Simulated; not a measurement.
**Run report: TlCuI₃, single-point calculation**

The run: single-point calculation of TlCuI₃ (Pm-3m, 5 atoms in the cell). Method and program: DFT, PBE, plane waves, PAW, no spin polarisation.

The structure was made by a generator, so it may or may not be a known phase. Figures and captions count atoms from 1; the log counts them from 0 in places.

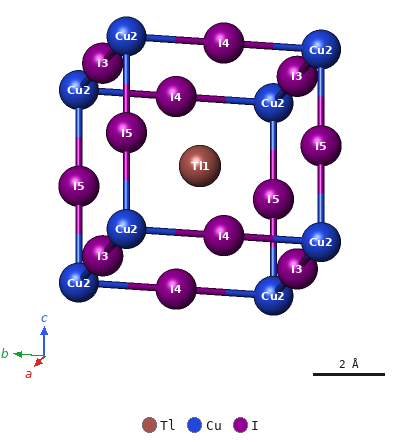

**Figure 1.** The structure (ball-and-stick view of the cell of the calculation, seen at an oblique angle; atoms are numbered from 1 in the order of the input).

## Input file
```yaml
crystal:
  lattice:
    - [5.6551589425, 0.0, 0.0]
    - [0.0, 5.6551589425, 0.0]
    - [0.0, 0.0, 5.6551589425]
  atoms:
    - { symbol: Tl, position: [0.5, 0.5, 0.5] }
    - { symbol: Cu, position: [0.0, 0.0, 0.0] }
    - { symbol: I, position: [0.5, 0.0, 0.0] }
    - { symbol: I, position: [0.0, 0.5, 0.0] }
    - { symbol: I, position: [0.0, 0.0, 0.5] }
basis:
  ecutwfc: 420
kpoints:
  mp_grid: { grid: [3, 3, 3] }
hamiltonian:
  xc: pbe
scf:
  occupations: { method: gaussian, width: 0.1 }
  lower_state_search: standard
output:
  forces: true
  eigenvalues: true
  stress: true
```

Launch command:
```bash
dft run input.yaml --threads 1 --pin off --max-ram 3072MiB --backend cpu --events-out ev --progress --plain --runs-dir out
```

## Log
```
Engine: dft, aarch64-unknown-linux-gnu
Pseudopotentials: kind: paw
Pseudopotential: Tl, paw, valence charge 13, recommended cutoff 420 eV (normal), Tl.paw
Pseudopotential: Cu, paw, valence charge 19, recommended cutoff 420 eV (normal), Cu.paw
Pseudopotential: I, paw, valence charge 17, recommended cutoff 420 eV (normal), I.paw
Functional definition: PBE
  parameter kappa = 0.804
  parameter beta = 0.06672455060314922
  exchange = pbe_x(kappa = kappa, mu = beta*pi^2/3)
  correlation = pbe_c(beta = beta)
Crystal: 5 atoms, lattice volume = 180.857 Å³
Basis set: ecut = 420 eV, 3575 PW (Γ), exchange–correlation on 80×80×80 points (8 copies of the dense FFT grid, shifted against one another)
Bands: 50, of which v1, the nominal top of the filled ones, is band 42 counted from 1 (41 counted from 0)
Symmetry: 48 space group operations
Space group: Pm-3m (ITA 221), of the structure as read, at distance tolerance 5.7e-5 Å
k-points: 4 of 27
Non-local potential: Tl, projectors of the file, l = 0: 2, l = 1: 2, l = 2: 2, l = 3: 1
Non-local potential: Cu, projectors of the file, l = 0: 3, l = 1: 2, l = 2: 3, l = 3: 1
Non-local potential: I, projectors of the file, l = 0: 2, l = 1: 2, l = 2: 2, l = 3: 2
PAW form: soft (Blöchl's): semilocal exchange-correlation on the pseudo side does not see the compensation charge
PAW one-centre angular grid: Tl, 590 points (default); XC on 64 Gauss nodes
PAW one-centre angular grid: Cu, 590 points (default); XC on 64 Gauss nodes
PAW one-centre angular grid: I, 590 points (default); XC on 64 Gauss nodes
Initial density: superposition of atomic densities (neutral atoms: chi_scale 0, normalization atom), corrected by the library's trained network
Initial wavefunctions: pseudopotential atomic-orbital guess
Functional: x = pbe(κ = 0.804, μ = 0.2195149727645171), c = pbe(β = 0.06672455060314922)
SCF iter   1: F=—  HF=-40609.155409 eV  |F-HF|=—  |Δ(HF+E_count)|=         —  Δρ=2.66e-3  dr2=7.37e-3  ethr=1.77e-3  ⟨swp⟩=9.0  Hψ=850  notcnv=0  defer=2
preconditioner: auto → LDOS  [insulator: Δε(μ)=0.623 eV  Ē_g=10.373 eV  σ=0.100 eV  W_gap=0.51  n_scr=32 (ndim 8)  ℏωp=18.5 eV  f_vac=0.056  D(μ)=11.69/eV (n_scr^D=122)  ε∞_Penn≈4.2  β→1.0]
SCF iter   2: F=—  HF=-40609.156963 eV  |F-HF|=—  |Δ(HF+E_count)|=   1.55e-3  Δρ=1.03e-3  dr2=3.46e-3  ethr=8.87e-6  ⟨swp⟩=2.2  Hψ=401  notcnv=0  defer=3
SCF iter   3: F=—  HF=-40609.157506 eV  |F-HF|=—  |Δ(HF+E_count)|=   5.43e-4  Δρ=2.28e-3  dr2=7.56e-3  ethr=4.17e-6  ⟨swp⟩=2.0  Hψ=344  notcnv=0  recentre
automatic band count: iteration 3 solves 48 bands in place of 50: the levels show a gap, and the empty bands left out lie too high to hold charge; the band table lists the bands solved (type scf.n_extra_bands for more)
SCF iter   4: F=—  HF=-40609.157216 eV  |F-HF|=—  |Δ(HF+E_count)|=   2.90e-4  Δρ=1.95e-3  dr2=6.09e-3  ethr=4.17e-6  ⟨swp⟩=1.0  Hψ=184  notcnv=0
SCF iter   5: F=—  HF=-40609.157144 eV  |F-HF|=—  |Δ(HF+E_count)|=   7.25e-5  Δρ=1.99e-3  dr2=4.88e-3  ethr=4.17e-6  ⟨swp⟩=1.0  Hψ=184  notcnv=0
SCF iter   6: F=—  HF=-40609.156703 eV  |F-HF|=—  |Δ(HF+E_count)|=   4.41e-4  Δρ=1.22e-3  dr2=2.16e-3  ethr=4.17e-6  ⟨swp⟩=2.0  Hψ=198  notcnv=0
SCF iter   7: F=—  HF=-40609.156513 eV  |F-HF|=—  |Δ(HF+E_count)|=   1.90e-4  Δρ=4.58e-4  dr2=2.66e-4  ethr=2.60e-6  ⟨swp⟩=1.5  Hψ=189  notcnv=0
SCF iter   8: F=—  HF=-40609.156520 eV  |F-HF|=—  |Δ(HF+E_count)|=   7.07e-6  Δρ=1.42e-4  dr2=4.76e-5  ethr=3.20e-7  ⟨swp⟩=2.0  Hψ=264  notcnv=0
SCF iter   9: F=—  HF=-40609.156529 eV  |F-HF|=—  |Δ(HF+E_count)|=   8.83e-6  Δρ=3.98e-5  dr2=2.77e-6  ethr=5.73e-8  ⟨swp⟩=2.0  Hψ=257  notcnv=0
SCF iter  10: F=-40609.156530 eV  HF=-40609.156530 eV  |F-HF|=9.60e-8  |Δ(HF+E_count)|=   1.28e-6  Δρ=9.43e-6  dr2=8.69e-8  ethr=1.20e-10  ⟨swp⟩=9.5  Hψ=978  notcnv=0
SCF 1 converged in 10 iterations: F = -40609.156530 eV  dr2 = 8.69e-8
  greatest PAW one-centre occupation: 1.000 electrons in one spin orbital (limit 2), on the Cu atom at site 1 (counted from 0), in its partial waves of l = 0
```

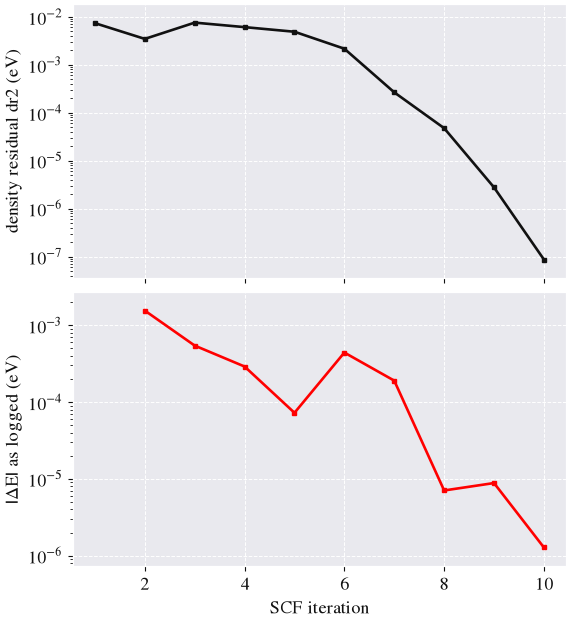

**Figure 2.** Convergence of the self-consistent field: density residual dr2 and size of the energy change against the SCF iteration. The residual comes down, with one marked jump up, by a factor of about 2, at step 3.

```
SCF converged after 10 iterations
Free energy (F): -40609.156530 eV
Harris-Foulkes:  -40609.156530 eV  (|F-HF|=9.60e-8)
Internal energy: -40609.098090 eV  (E = F + TS)
E sigma→0 (E₀):  -40609.127310 eV
Entropy (-TS):   -0.058440 eV (-11.688 meV/atom)
Fermi energy:    5.902864 eV
--- Per-component energies (eV) ---
  E_band       = -1721.634313
  E_kinetic    = 1193.250925
  E_local      = -13679.409588  (includes V_loc(G=0)·N_el)
  E_nonlocal   = 444.111075
  E_hartree    = 6470.964880
  E_xc         = -700.454982
  E_vxc        = -637.543901  (∫ρ·V_xc dr)
  E_paw        = -26280.741602  (= ΣΔE_a)
  E_vpaw       = -1983.970549  (= ΣTr[D̂ρ^β])
  E_aug_tail   = 0.000280  (compensation charges beyond the density's cutoff)
  E_ewald      = -8056.819079
  E_smearing   = -0.058440  (= −TS)
  E_closure    = -0.000000  (closes the sum)
  Σ components = -40609.156530   (vs F -40609.156530, Δ=0.00e0)
--- Forces (eV/Å), atoms counted from 1 ---
  atom   1  Tl     0.00000000     0.00000000     0.00000000
  atom   2  Cu    -0.00000000    -0.00000000    -0.00000000
  atom   3  I      0.00000000    -0.00000000     0.00000000
  atom   4  I      0.00000000    -0.00000000     0.00000000
  atom   5  I      0.00000000    -0.00000000     0.00000000
  max |Σ_I F_I| component: 8.36e-29 eV/Å
--- Stress (GPa, compression-positive) ---
       -0.986970       0.000000       0.000000
       -0.000000      -0.986970       0.000000
       -0.000000       0.000000      -0.986970
  P = ⅓ Tr σ = -0.9870 GPa (-9.870 kbar)
--- Band table (eV) ---
  k-point 0: bands = ["-106.0311", "-63.4250", "-63.4250", "-63.4250", "-38.4711", "-38.4700", "-38.4700", "-38.4246", "-38.4246", "-38.4246", "-38.4224", "-38.4224", "-38.4224", "-38.2896", "-38.2896", "-38.2896", "-38.2895", "-38.2895", "-38.2885", "-6.6107", "-5.6425", "-5.6425", "-4.9082", "-4.9082", "-4.9082", "-4.8923", "-4.8923", "1.2166", "2.3954", "2.3954", "2.3954", "3.8037", "3.8037", "3.8037", "3.8882", "3.8882", "4.7621", "4.7621", "4.7621", "5.0863", "5.0863", "5.0863", "6.5068", "10.1622", "10.1622", "10.1622", "11.3007", "11.3007"]
  k-point 1: bands = ["-106.0311", "-63.4250", "-63.4250", "-63.4250", "-38.4708", "-38.4702", "-38.4700", "-38.4246", "-38.4241", "-38.4241", "-38.4230", "-38.4230", "-38.4224", "-38.2896", "-38.2896", "-38.2896", "-38.2895", "-38.2893", "-38.2887", "-6.4179", "-5.8397", "-5.6242", "-4.9107", "-4.9107", "-4.9081", "-4.9077", "-4.8973", "0.9561", "2.2674", "2.6498", "2.6498", "3.5584", "3.5584", "3.8045", "3.8885", "4.2102", "4.5775", "4.6582", "4.6877", "4.6877", "5.0458", "5.0458", "8.2713", "8.8057", "9.5511", "9.5511", "12.2307", "12.5739"]
  k-point 2: bands = ["-106.0311", "-63.4250", "-63.4250", "-63.4250", "-38.4706", "-38.4702", "-38.4701", "-38.4241", "-38.4240", "-38.4238", "-38.4232", "-38.4230", "-38.4229", "-38.2897", "-38.2896", "-38.2895", "-38.2894", "-38.2893", "-38.2889", "-6.2441", "-5.8542", "-5.7610", "-4.9105", "-4.9104", "-4.9102", "-4.9034", "-4.8933", "0.8231", "1.6549", "2.7529", "2.8904", "3.3135", "3.5503", "3.6451", "3.9986", "4.0098", "4.3192", "4.6075", "4.7647", "4.8332", "5.2972", "5.9012", "8.6273", "8.8963", "9.5556", "9.5572", "12.4728", "12.5766"]
  k-point 3: bands = ["-106.0311", "-63.4250", "-63.4250", "-63.4250", "-38.4705", "-38.4702", "-38.4702", "-38.4239", "-38.4238", "-38.4238", "-38.4233", "-38.4233", "-38.4231", "-38.2898", "-38.2895", "-38.2895", "-38.2893", "-38.2893", "-38.2890", "-6.1121", "-5.8533", "-5.8533", "-4.9075", "-4.9075", "-4.8978", "-4.8918", "-4.8918", "0.8680", "1.0602", "2.7546", "2.7546", "2.9315", "2.9315", "3.2277", "4.2367", "4.2367", "4.3807", "5.1013", "5.1013", "5.4367", "5.8986", "5.8986", "8.8299", "9.5892", "9.9298", "9.9298", "11.9439", "11.9439"]
```

## Key numbers

| quantity | value |
| --- | --- |
| outcome | converged |
| space group (tolerance 0.01 Å) | Pm-3m (221) |
| electrons treated | 83 |
| free energy | −40609.1565 eV |
| Fermi energy | 5.903 eV |
| gap on the k-point mesh | none (metallic) |
| pressure | −0.99 GPa |
| largest force (length of the vector) | under 0.001 eV/Å |
| hardware | 1 thread of Arm Neoverse V1, 24 GiB of memory available, shared host |
| wall time | 3 s |
| peak memory | 0.4 GiB |

## Remarks

Settings chosen away from the usual ones: scf.lower_state_search set to standard; kpoints.mp_grid.grid set to [3, 3, 3] (from [8, 8, 8]). These settings are looser than, or depart from, a standard set-up, so the numbers are not reference values for this system. Spin–orbit coupling is left out, which matters for Tl. The cell holds an odd number of electrons but the run has no spin polarisation, so it comes out as a metal.
